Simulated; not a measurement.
# Vibrational modes of SnO₂

A single layer of SnO₂ with a hexagonal cell, 2.0 Å from its lowest to its highest nuclei. Drawn are two of the zone-centre modes. The arrows give direction and relative size of each atom's displacement. Modes computed with PBE by linear response (a plane-wave cutoff of 420 eV and 12 × 12 × 1 k-points).

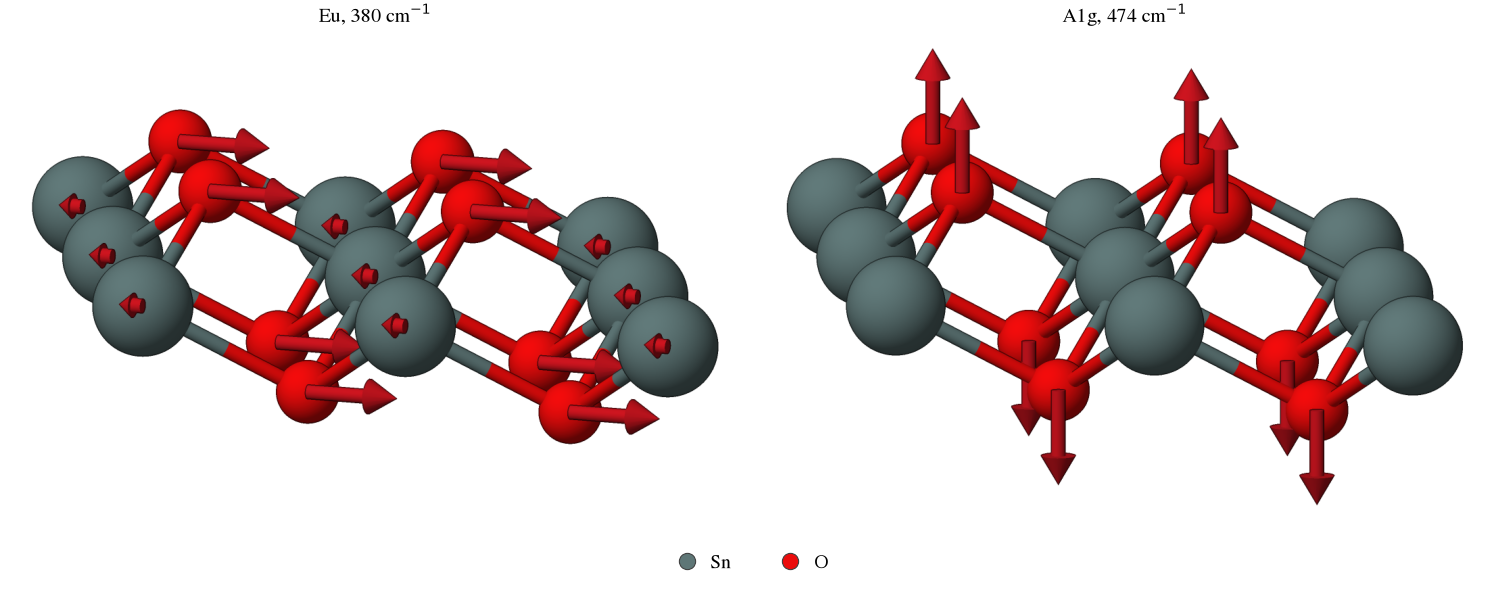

- The Eu mode at 380 cm⁻¹ is twofold, so the motion can also point elsewhere; in it O has 79 % of the kinetic energy. It absorbs infrared light.
- The A1g mode at 474 cm⁻¹: only O atoms move. It is seen in Raman scattering.

Cost of the run (DFPT phonons and Raman tensors, PBE, SnO2, 3 atoms, k-mesh 12×12×1, cutoff 420 eV): 5.5 min of wall time on 8 threads of Arm Neoverse N1, shared host.
